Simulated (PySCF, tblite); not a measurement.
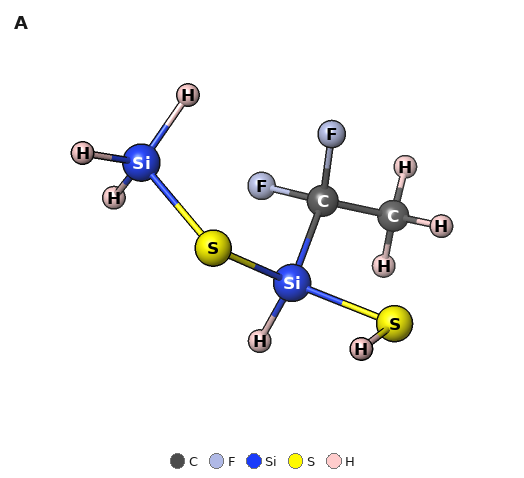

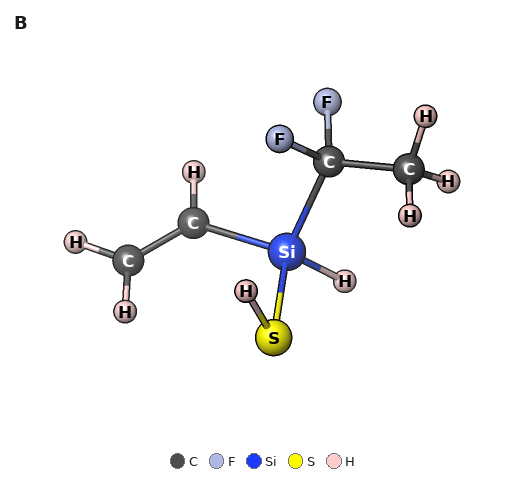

Two related species, optimised with GFN2-xTB; properties computed with PySCF 2.14.0. Both: charge 0, singlet.

### What are A and B?

A is C2H8F2S2Si2 (CC(F)(F)[Si@@H](S)S[SiH3]), B is C4H8F2SSi (C=C[Si@H](S)C(C)(F)F).

Compare them. With PBE0/pcSseg-1: dipole moment (D), HOMO–LUMO gap (eV), HOMO energy (Kohn–Sham orbital) (eV).

| quantity | A | B |
| --- | --- | --- |
| dipole moment (D) | 1.08 | 0.58 |
| HOMO–LUMO gap (eV) | 7.05 | 6.89 |
| HOMO energy (Kohn–Sham orbital) (eV) | −7.55 | −7.62 |

Each is one conformer, and GFN2-xTB frequency runs at these geometries show minima.

The geometry is semi-empirical. Around Si such bond lengths and angles can be off by a tenth of an ångström or more and by several degrees, and values that hang on the shape move with them.

Cost: 4 timed runs behind this (inputs of 16 atoms) took 1.1 to 64 s of wall time each, on one thread of Arm Neoverse N1. The hosts were shared with other jobs, which can slow a run.
